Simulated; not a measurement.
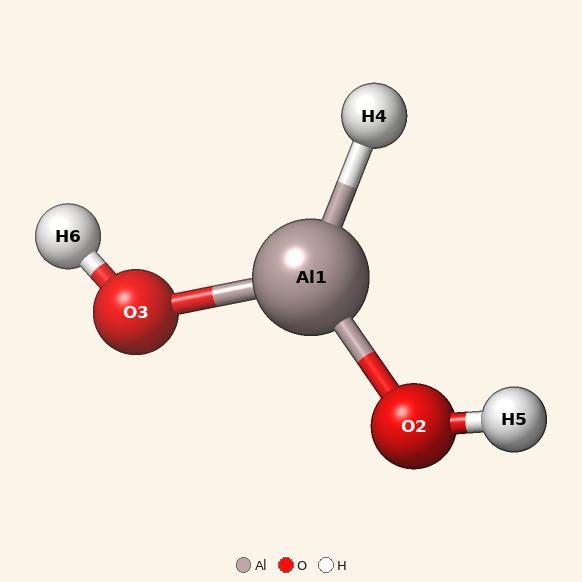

The geometry was computed by an optimisation with PBE0-D4/def2-TZVP.

What are the angles O2–Al1–O3, O2–Al1–H4, Al1–O2–H5?

```tsv
angle	degrees
O2–Al1–O3	115.8
O2–Al1–H4	122.1
Al1–O2–H5	122.9
```

The PBE0-D4/def2-TZVP relaxation behind this (6 atoms in its input) needed 21 s (wall time) on 4 threads of Intel Xeon at 2.5 GHz. The host was shared, and the program was a development build.
